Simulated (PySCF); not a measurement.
## Electronic structure of CH5F2NSi in real space

The calculation's input:

```
{"job": {"kind": "nmr", "xc": "PBE0", "basis": "pcSseg-1", "pop": false}, "charge": 0, "multiplicity": 1}
N     -1.599000    -0.471800     0.188600
Si    -0.379800     0.754200    -0.070900
C      1.307700    -0.127600    -0.014100
F      1.294600    -1.344300    -0.641900
F      2.230900     0.676400    -0.549100
H     -2.482000    -0.277100     0.560300
H     -1.518300    -1.448200     0.021900
H     -0.406900     1.500300    -1.330300
H     -0.436800     1.859000     0.910600
H      1.617500    -0.319000     1.029500
```

Run with:

```sh
OMP_NUM_THREADS=1 python probes_run.py task.json out
```

Geometry: GFN2-xTB, MD frame at 250 fs, 300 K.

Computed with PBE0/pcSseg-1, SCF density, gas phase, non-relativistic in PySCF 2.14.0.

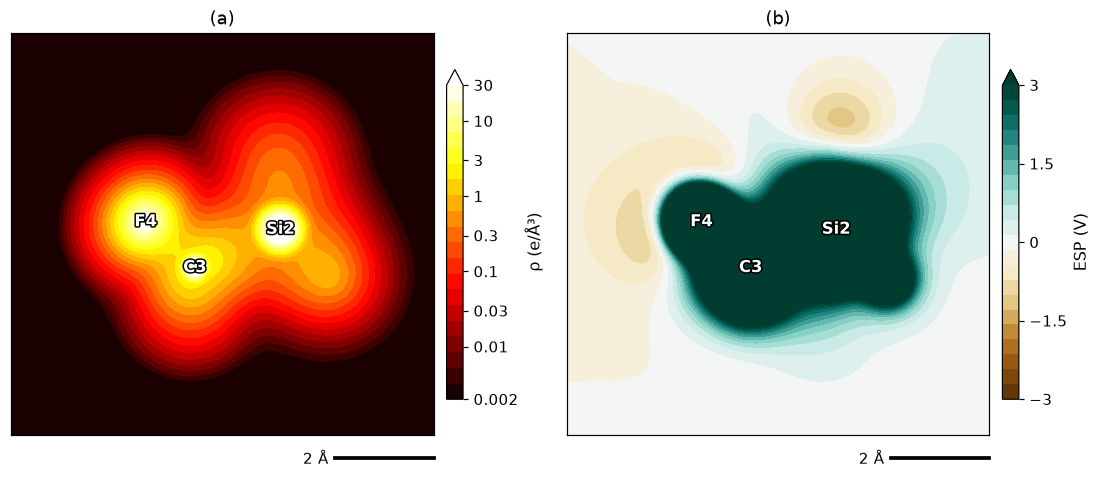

Figure 1. (a) electron density; (b) molecular electrostatic potential on the plane of atoms Si2, C3 and F4.

Q: Interpret the plot.

A: Atoms in the plane: Si, C and F. C–Si (1.90 Å): ρ is about 0.99 e/Å³ halfway. In this plane, outside the dense part of the molecule, the potential is most negative (−1.1 V) near N1, which lies off the plane.

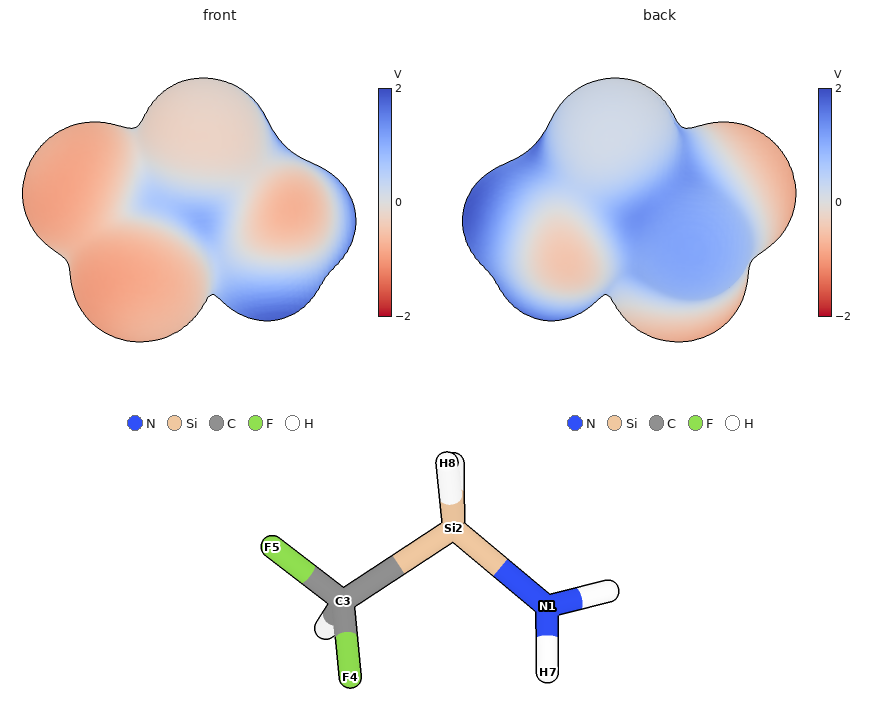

Figure 2. The electrostatic potential painted on the density surface at 0.002 e/bohr³, seen from the front and from behind; the colour scale runs from red (negative) to blue (positive). The bare structure is drawn below in the same view.

Q: Where is the surface potential most negative and most positive?

A: The most negative region (about −0.9 V) lies over F4 and F5, the most positive (about +1.8 V) over H6.

Q: How polar is the molecule by this calculation?

A: Its dipole moment is 2.64 D.

Run time: the PBE0/pcSseg-1 NMR shielding run behind this (10 atoms in its input) took 9.4 s (wall time) on one thread of Intel Xeon Platinum 8488C, with a peak memory of 0.52 GiB. The host was shared with other jobs.
